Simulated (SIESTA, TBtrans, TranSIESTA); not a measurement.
# Transport through 2 layers of 2H-MoS2 between Mg(111) leads, the lead typed as fcc, part 5 of 5

A study of how the conductance of 2 layers of 2H-MoS2 between Mg(111) leads, the lead typed as fcc changes with the level of theory. The current runs along the third cell vector; the first and last atoms are layers of the leads.

SIESTA 5.4.2, TranSIESTA 5.4.2 and TBtrans 5.4.2; PBE, numerical atomic orbitals (DZP), PseudoDojo norm-conserving files converted to PSML; other levels are named step by step (the session's first sound run).

So far, conductance (G₀): step 4 (transmission at zero bias, case PBE, DZP) 0.0242; step 6 (T(E) at 0 V, case basis TZP) 0.0216; step 8 (transmission at zero bias, case basis TZP, energy shift 0.002 Ry) 0.0250; step 10 (T(E) at 0 V, case basis SZP) 0.0232; step 12 (transmission at zero bias, case periodic cell) 0.0196.

### 15. The junction at zero bias, case mesh cutoff 40 Ry

This step: PBE, numerical atomic orbitals (DZP), PseudoDojo norm-conserving files converted to PSML; open system by non-equilibrium Green functions (TranSIESTA 5.4.2).

System of this step: 2 layers of 2H-MoS2 between Mg(111) leads, the lead typed as fcc. The cell holds 19 atoms: 13 Mg, 4 S and 2 Mo. Its edges and angles: a = 3.196 Å, b = 3.196 Å, c = 46.155 Å, α = 90.0°, β = 90.0°, γ = 60.0°. Regions: left electrode layer, 3 atoms (3 Mg); scattering region, 13 atoms (7 Mg, 4 S and 2 Mo); right electrode layer, 3 atoms (3 Mg). The structure's axis is c.

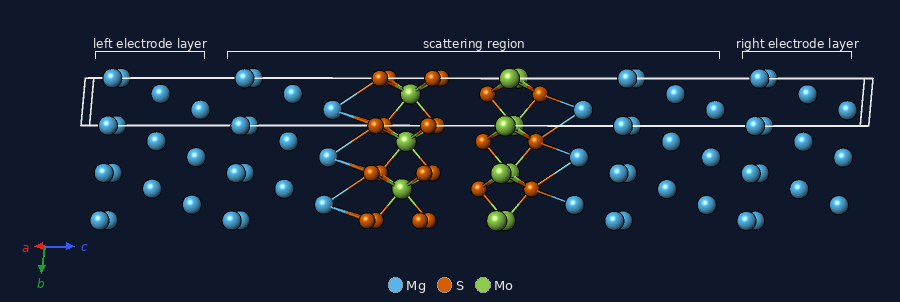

The cell of this step (magnesium blue, sulfur orange, molybdenum green). Bonds to atoms that aren't drawn are left out. 1×3×1 cells are drawn. Some periodic images of atoms are drawn too.

Changed here: mesh cutoff 40 Ry. The electrode was run again at this level first.

File DEV.fdf:

```
SystemLabel DEV
NumberOfAtoms 19
NumberOfSpecies 3
%block ChemicalSpeciesLabel
  1 12 Mg
  2 16 S
  3 42 Mo
%endblock ChemicalSpeciesLabel
LatticeConstant 1.0 Ang
%block LatticeVectors
  3.196123 0.000000 0.000000
  1.598061 2.767923 0.000000
  0.000000 0.000000 46.155479
%endblock LatticeVectors
AtomicCoordinatesFormat Ang
%block AtomicCoordinatesAndAtomicSpecies
  0.000000 0.000000 1.304812 1
  1.598061 0.922641 3.914435 1
  3.196123 1.845282 6.524058 1
  0.000000 0.000000 9.133681 1
  1.598061 0.922641 11.743304 1
  3.196123 1.845282 14.352928 1
  0.000000 0.000000 17.152928 2
  1.598061 0.922641 18.712928 3
  0.000000 0.000000 20.272928 2
  1.598061 0.922641 23.272928 2
  0.000000 0.000000 24.832928 3
  1.598061 0.922641 26.392928 2
  3.196123 1.845282 29.192928 1
  0.000000 0.000000 31.802551 1
  1.598061 0.922641 34.412174 1
  3.196123 1.845282 37.021797 1
  0.000000 0.000000 39.631421 1
  1.598061 0.922641 42.241044 1
  3.196123 1.845282 44.850667 1
%endblock AtomicCoordinatesAndAtomicSpecies
XC.Functional GGA
XC.Authors PBE
PAO.BasisSize DZP
PAO.EnergyShift 0.01 Ry
PAO.SplitNorm 0.15
Mesh.Cutoff 40 Ry
ElectronicTemperature 300 K
Spin non-polarized
MaxSCFIterations 60
SCF.MustConverge true
SCF.DM.Tolerance 0.002
SCF.H.Tolerance 0.03 eV
TS.SCF.DM.Tolerance 0.0001
TS.SCF.H.Tolerance 2.205e-04 Ry
SCF.Mixer.Method Pulay
SCF.Mixer.Weight 0.05
SCF.Mixer.History 10
WriteMullikenPop 1
%block kgrid.MonkhorstPack
  8 0 0 0.0
  0 8 0 0.0
  0 0 2 0.0
%endblock kgrid.MonkhorstPack
%block TS.Elecs
  Left
  Right
%endblock TS.Elecs
%block TS.Elec.Left
  HS ELEC.TSHS
  DM-init bulk
  chemical-potential Left
  semi-inf-direction -A3
  electrode-position 1
  bulk true
  Eta 0.0001 eV
  Out-of-core true
  tbt.Out-of-core false
%endblock TS.Elec.Left
%block TS.Elec.Right
  HS ELEC.TSHS
  DM-init bulk
  chemical-potential Right
  semi-inf-direction +A3
  electrode-position end -1
  bulk true
  Eta 0.0001 eV
  Out-of-core true
  tbt.Out-of-core false
%endblock TS.Elec.Right
%block TS.ChemPots
  Left
  Right
%endblock TS.ChemPots
%block TS.ChemPot.Left
  mu V/2
  contour.eq
    begin
      C-Left
      T-Left
    end
%endblock TS.ChemPot.Left
%block TS.Contour.C-Left
  part circle
  from -100.0 eV + V/2 to -10 kT + V/2
  points 40
  method g-legendre
%endblock TS.Contour.C-Left
%block TS.Contour.T-Left
  part tail
  from prev to inf
  points 10
  method g-fermi
%endblock TS.Contour.T-Left
%block TS.ChemPot.Right
  mu -V/2
  contour.eq
    begin
      C-Right
      T-Right
    end
%endblock TS.ChemPot.Right
%block TS.Contour.C-Right
  part circle
  from -100.0 eV - V/2 to -10 kT - V/2
  points 40
  method g-legendre
%endblock TS.Contour.C-Right
%block TS.Contour.T-Right
  part tail
  from prev to inf
  points 10
  method g-fermi
%endblock TS.Contour.T-Right
TS.Elecs.Neglect.Principal true
TS.Contours.Eq.Pole 2.5 eV
%block TS.Contours.nEq
  neq
%endblock TS.Contours.nEq
%block TS.Contour.nEq.neq
  part line
  from -|V|/2 - 5 kT to |V|/2 + 5 kT
  delta 0.02 eV
  method mid-rule
%endblock TS.Contour.nEq.neq
Diag.ParallelOverK true
SaveElectrostaticPotential true
DM.UseSaveDM true
SolutionMethod transiesta
TS.Voltage 0 eV
TS.SCF.dQ.Converge false
TS.Contours.nEq.Eta 0.005 eV
```

Started as:

```
> OMP_NUM_THREADS=1 mpirun -n 4 siesta DEV.fdf > dzp.v0.scf0.out
```

What it wrote:

```text
[set-up: chosen lines alone; mixer, timer, moment and ruler lines and repeats of a warning are left out throughout]
                           *  WELCOME TO SIESTA  *
reinit: Reading from file DEV.fdf
reinit: System Label: DEV
Semicore shell(s) with  8 electrons included in the valence for Mg
Semicore shell(s) with  8 electrons included in the valence for Mo
# WARNING: This information might be incomplete!
siesta: System type = bulk
initatomlists: Number of atoms, orbitals, and projectors:     19   207   212
redata: Spin configuration                          = none
redata: Mesh Cutoff                                 =    40.0000 Ry
redata: Max. number of SCF Iter                     =       60
Total number of electrons:   182.000000
siesta: k-grid: Number of k-points = 77
Electrode: Left has very few k-points in the semi-infinite direction, at least 20 is recommended.
ts: Voltage                                         =    0.0000 Volts
ts: Electronic temperature                          =  300.000000 K
ts: Solution method                                 =    BTD
ts:           >> Electrodes <<
ts: >> Left
ts:   Semi-infinite direction for electrode         = negative wrt. E3
ts:   Chemical shift                                =    0.000000 eV
ts:   Electronic temperature                        =  300.000000 K
ts:   Bulk H, S in electrode region                 =    T
ts: >> Right
ts:   Semi-infinite direction for electrode         = positive wrt. E3
ts:   Chemical shift                                =    0.000000 eV
ts:   Electronic temperature                        =  300.000000 K
ts:   Bulk H, S in electrode region                 =    T
ts:            >> Residual contour <<
ts:    Number of poles                              =   16
ts:          >> Equilibrium contour <<
 Left principal cell is perfect!
 Right principal cell is perfect!
Attempting to read DM, EDM from TSDE file... Failed...
Attempting to read DM from file... Failed...
transiesta: Initialization run using siesta
InitMesh: MESH = 12 x 12 x 180 = 25920
InitMesh: Mesh cutoff (required, used) =    40.000    42.034 Ry
[...]
iscf     Eharris(eV)        E_KS(eV)     FreeEng(eV)     dDmax    Ef(eV) dHmax(eV)
   scf:    1   -25830.795369   -25984.917944   -25984.932612  0.781931 -2.785277122.872084
   scf:    2   -17621.150374   -23424.704388   -23424.734314  1.202282 -5.357921981.611451
   scf:    3   -25680.910717   -26023.245781   -26023.254869  1.107038 -2.755941 73.244634
   scf:    4   -26040.892233   -26032.798784   -26032.807646  0.076673 -2.898591 56.259548
   scf:    5   -26033.960195   -26039.193181   -26039.204936  0.135514 -3.060834 28.922707
   scf:    6   -25988.957492   -26029.891488   -26029.921832  0.238686 -3.204784 75.185595
   scf:    7   -26034.532390   -26045.987300   -26045.997796  0.269977 -3.081919 21.337771
   scf:    8   -26040.738457   -26043.823779   -26043.833878  0.029020 -3.060409 38.096266
   scf:    9   -26049.425777   -26047.584631   -26047.595607  0.052707 -3.190421 14.458376
   scf:   10   -26048.364315   -26048.245677   -26048.257711  0.045795 -3.318809  2.730543
   scf:   11   -26038.754334   -26045.082966   -26045.105824  0.112643 -3.398638 31.930960
   scf:   12   -26049.357258   -26047.887332   -26047.902842  0.089190 -3.365318 10.640124
   scf:   13   -26027.060155   -26040.009687   -26040.035761  0.145268 -3.490769 52.652220
   scf:   14   -26050.756215   -26046.894554   -26046.913734  0.099101 -3.454452 21.813265
   scf:   15   -26033.338776   -26041.222988   -26041.246351  0.112007 -3.531399 47.814489
   scf:   16   -26048.903943   -26045.576975   -26045.597907  0.065930 -3.492301 29.904635
   scf:   17   -26048.431346   -26048.338699   -26048.351098  0.145531 -3.467959  1.663707
   scf:   18   -26047.781997   -26048.168594   -26048.179875  0.019402 -3.500858  8.592503
   scf:   19   -26047.967055   -26048.074546   -26048.085544  0.007172 -3.520297 10.081339
   scf:   20   -26048.240192   -26048.162125   -26048.173276  0.004830 -3.536619  8.374615
   scf:   21   -26048.444454   -26048.344497   -26048.356291  0.010836 -3.556825  3.114861
   scf:   22   -26048.244164   -26048.348161   -26048.360897  0.013589 -3.578396  3.045190
   scf:   23   -26048.383683   -26048.370090   -26048.382491  0.003718 -3.577094  1.339802
   scf:   24   -26048.377003   -26048.375368   -26048.387571  0.002466 -3.576577  0.205459
[... further lines left out ...]
ts-q:   121.760    29.786     0.224    29.786     0.229 -0.119E-02
ts-scf:    8   -28628.308651   -28628.293595   -28628.293595  0.000914 -3.579992  0.198894
ts-q:   121.762    29.786     0.221    29.786     0.226 -0.632E-02
ts-scf:    9   -28628.209712   -28628.253488   -28628.253488  0.001977 -3.579992  0.482450
ts-q:   121.762    29.786     0.230    29.786     0.231  0.782E-02
ts-scf:   10   -28628.658353   -28628.453528   -28628.453528  0.003194 -3.579992  0.616948
ts-q:   121.760    29.786     0.219    29.786     0.228 -0.780E-02
ts-scf:   11   -28628.200919   -28628.334179   -28628.334179  0.006052 -3.579992  0.246969
ts-q:   121.762    29.786     0.220    29.786     0.228 -0.411E-02
ts-scf:   12   -28628.420248   -28628.376639   -28628.376639  0.001119 -3.579992  0.101518
ts-q:   121.762    29.786     0.220    29.786     0.228 -0.480E-02
ts-scf:   13   -28628.377374   -28628.377207   -28628.377207  0.000413 -3.579992  0.068119
ts-q:   121.762    29.786     0.220    29.786     0.228 -0.379E-02
ts-scf:   14   -28628.399346   -28628.388017   -28628.388017  0.000407 -3.579992  0.011125
ts-q:   121.762    29.786     0.220    29.786     0.229 -0.382E-02
ts-scf:   15   -28628.389332   -28628.388682   -28628.388682  0.000116 -3.579992  0.011697
ts-q:   121.762    29.786     0.220    29.786     0.228 -0.381E-02
ts-scf:   16   -28628.386052   -28628.387365   -28628.387365  0.000115 -3.579992  0.012815
ts-q:   121.761    29.786     0.221    29.786     0.228 -0.384E-02
ts-scf:   17   -28628.387411   -28628.387397   -28628.387397  0.000091 -3.579992  0.011105
ts-q:   121.761    29.786     0.221    29.786     0.228 -0.367E-02
ts-scf:   18   -28628.392294   -28628.389798   -28628.389798  0.000107 -3.579992  0.003355
ts-q:   121.761    29.786     0.221    29.786     0.228 -0.367E-02
ts-scf:   19   -28628.389134   -28628.389465   -28628.389465  0.000036 -3.579992  0.001449
SCF Convergence by DM+H criterion
max |DM_out - DM_in|         :     0.0000362700
max |H_out - H_in|      (eV) :     0.0014488061
     Q(TS) - Q(dev)          :    -0.0036662379
SCF cycle converged after 19 iterations
[...]
siesta: E_KS(eV) =           -26047.9448
[...]
Max    2.740663    constrained
[...]
Max    2.071497    constrained
[...]
transiesta: Charge distribution, target =    182.00000
Total charge                  [Q]  :    181.99633
Device                        [D]  :    121.76134
Left                          [E1] :    29.78569
Left                 / device [C1] :     0.22084
Right                         [E2] :    29.78569
Right                / device [C2] :     0.22846
Other                         [O]  :      0.21431
Excess charge                [dQ]  : -3.66624E-03
[...]
siesta: Final energy (eV):
siesta:  Band Struct. =   -6998.442257
siesta:       Kinetic =   13577.182979
siesta:       Hartree =    9721.738245
siesta:         Edftu =       0.000000
siesta:       Eso     =       0.000000
siesta:    Ext. field =       0.000000
siesta:         Exch. =   -3483.974543
siesta:         Corr. =    -237.351793
siesta:     Bulk bias =       0.000000
siesta:   Exch.-corr. =   -3721.326336
siesta:  Ion-electron =  -35447.160418
siesta:       Ion-ion =  -10178.379254
siesta:       Ekinion =       0.000000
siesta: D3 dispersion =       0.000000
siesta:         Total =  -26047.944784
ts:         E-dN  =       0.000000
ts:     Band Stru =   -4276.331679
ts:       Kinetic =    8066.571734
ts:      Ion-elec =  -32516.993854
ts:         Total =  -28628.389465
siesta:         Fermi =      -3.579992
siesta: Atomic forces (eV/Ang):
siesta:      1   -0.000647   -0.000373   -2.740617
siesta:      2   -0.000898   -0.000572   -0.599635
siesta:      3   -0.000606   -0.000302    0.243054
siesta:      4    0.001630    0.000943   -0.945068
siesta:      5    0.001055    0.000554    0.985253
siesta:      6   -0.000137    0.000003    1.205423
siesta:      7    0.002932    0.001693   -0.694835
siesta:      8   -0.005177   -0.002992    0.309276
siesta:      9    0.002641    0.001526    0.259504
siesta:     10   -0.002692   -0.001560   -0.247227
siesta:     11    0.005234    0.003032    0.048735
siesta:     12   -0.002935   -0.001700    0.653485
siesta:     13    0.001634    0.001006    2.071497
siesta:     14   -0.000468   -0.000270   -1.106883
siesta:     15   -0.001219   -0.000761   -0.980817
siesta:     16   -0.001337   -0.000719    1.003448
siesta:     17    0.000729    0.000422   -0.307246
siesta:     18    0.001161    0.000613    0.614472
siesta:     19    0.000509    0.000363    2.740663
siesta: ----------------------------------------
siesta:    Tot    0.001408    0.000905    2.512483
[...]
WARNING: BASIS_ENTHALPY and BASIS_HARRIS_ENTHALPY files are deprecated. They will be removed in future releases.
[...]
Mulliken Atomic Populations:
Atom #   charge [q] valence [e]  Species
     1     0.000000   10.000000  Mg
     2     0.000187    9.999813  Mg
     3    -0.003451   10.003451  Mg
     4    -0.008437   10.008437  Mg
     5     0.021204    9.978796  Mg
     6    -0.044471   10.044471  Mg
     7     0.102721    5.897279  S
     8    -0.145346   14.145346  Mo
     9     0.078597    5.921403  S
    10     0.082659    5.917341  S
    11    -0.147720   14.147720  Mo
    12     0.101451    5.898549  S
    13    -0.051191   10.051191  Mg
    14     0.024591    9.975409  Mg
    15     0.004650    9.995350  Mg
    16    -0.004704   10.004704  Mg
    17    -0.007387   10.007387  Mg
    18     0.000313    9.999687  Mg
    19    -0.000000   10.000000  Mg
--------------------
 Total     0.003666
[...]
Job completed
Job completed
```

Wall time 52 s (4 MPI ranks of Arm Neoverse V1, shared host); peak memory 0.7 GiB.

The run finished; it serves as a test, and its numbers are not taken as the result.

The two runs compared:

| quantity | this run | sound run | difference |
| --- | --- | --- | --- |
| excess charge of the open region (e) | -0.00367 | 3.280e-4 | -0.00400 |

### 16. T(E) at 0 V, case mesh cutoff 40 Ry

This step: PBE, numerical atomic orbitals (DZP), PseudoDojo norm-conserving files converted to PSML; open system by non-equilibrium Green functions (TBtrans 5.4.2).

File TBT.fdf:

```
TS.Voltage 0 eV
%block TBT.k
  16 0 0 0.0
  0 16 0 0.0
  0 0 1 0.0
%endblock TBT.k
%block TBT.Contour.line
  from -1.02 eV to 1.02 eV
  delta 0.04 eV
  method mid-rule
%endblock TBT.Contour.line
TBT.T.Bulk true
TBT.DOS.Gf true
TBT.T.Eig 0
TBT.Elecs.Eta 0.0001 eV
%include DEV.fdf
```

Started as:

```
> OMP_NUM_THREADS=1 mpirun -n 4 tbtrans TBT.fdf > dzp.v0.tbt0.out
```

What it wrote:

```text
[set-up: chosen lines alone; mixer, timer, moment and ruler lines and repeats of a warning are left out throughout]
                           *  WELCOME TO TBtrans  *
reinit: Reading from file TBT.fdf
reinit: System Label: DEV
tbt: Number of transport k-points = 130
tbt: Electronic temperature (reference)             =  300.0000 K
tbt: No applied bias
tbt:           >> Electrodes <<
tbt: >> Left
tbt:   Chemical shift                               =    0.000000 eV
tbt:   Electronic temperature                       =  300.000000 K
tbt:   Electrode self-energy imaginary Eta          =  0.1000E-03 eV
tbt: >> Right
tbt:   Chemical shift                               =    0.000000 eV
tbt:   Electronic temperature                       =  300.000000 K
tbt:   Electrode self-energy imaginary Eta          =  0.1000E-03 eV
ts:              >> TBtrans contour <<
 Left principal cell is perfect!
 Right principal cell is perfect!
Region (13): [A]-device
  [ 4 -- 16 ]
  [ 1 -- 3 ]
  [ 4 -- 5 ]
  [ 17 -- 19 ]
  [ 15 -- 16 ]
Region (6): [TRI] device region
tbt: [memory] sum of electrode and sparse: 2.338 MB
tbt: Estimated file size of DEV.TBT.nc: 5.319 MB
[...]
Currents (ensure entire Fermi function window):
Left -> Right, V [V] / I [A]:  0.00000     V /  0.00000     A
Left -> Right, V [V] / P [W]:  0.00000     V /  0.00000     W
```

Wall time 11 s (4 MPI ranks); peak memory 0.2 GiB.

The run finished; it serves as a test, and its numbers are not taken as the result.

Side by side:

| quantity | this run | sound run | difference |
| --- | --- | --- | --- |
| transmission at the Fermi level | 0.027826 | 0.022493 | 0.00533 |
| open channels of the lead | 1.1168 | 1.1164 | 3.2e-4 |
| conductance (G₀) | 0.028610 | 0.024164 | 0.00445 |
| conductance per area (S/m²) | 2.506e13 | 2.116e13 | 3.9e12 |
| thermopower (μV/K) | -42.157 | -57.868 | 15.7 |

One result that differs is the thermopower, -42.2 μV/K against -57.9 μV/K.

### 17. Outcome

- conductance, PBE, DZP: 0.0242 G₀
- conductance, basis TZP: 0.0216 G₀
- conductance, basis TZP, energy shift 0.002 Ry: 0.0250 G₀
- conductance, basis SZP: 0.0232 G₀
- conductance, periodic cell: 0.0196 G₀

The conductance is 0.0242 G0 by PBE, DZP and spans 0.0196 (periodic cell) to 0.0250 G0 (basis TZP, energy shift 0.002 Ry) over the 5 levels of the ladder counted here; side tests aren't counted. So the choice matters moderately. In the case PBE, DZP the junction passes 2.2 % of what the lead's channels allow. Among rungs that give a conductance the cost spans 3.2 to 13 core-minutes on shared hosts, where costs within about 30 % count as alike and the number of cycles enters too; among the ladder's rungs the cheapest within 10 % of the conductance by PBE, DZP is basis SZP, a match at the Fermi level that need not hold over the whole curve. The geometry stands as built, unrelaxed; at zero bias the first case bears forces up to 0.65 eV/Å on atoms away from the electrode layers. The transverse mesh and the energy step were not refined, so the conductance is not shown to be converged. TranSIESTA warns that the electrodes have fewer than the 20 k-points along the current that it recommends. The lead is a hypothetical phase: fcc is not the stable structure of Mg; it was chosen to match the sheet's lattice. The spacings between layers are typed values. The barrier is strained to the lead's lattice, with one termination and registry; semilocal functionals give it too small a gap. Of the session's 19 records, 4 are not shown: repeated electrode runs and relaxations, cycles of the same form as earlier ones, some side tests of settings, or summaries that rest on unsound runs.

[Logs are printed without paths, hosts, clocks, repeated set-up lines and the standing remarks that a program may print on its own settings, such as how far it seeks lower states.]

[Hosts, paths, dates, database ids (printed as entryN), source tags and the programs' standing remarks are cut or masked in the printed files.]

[The hand estimate by Mott's formula is printed only where it lies within 25 % of the full integral.]
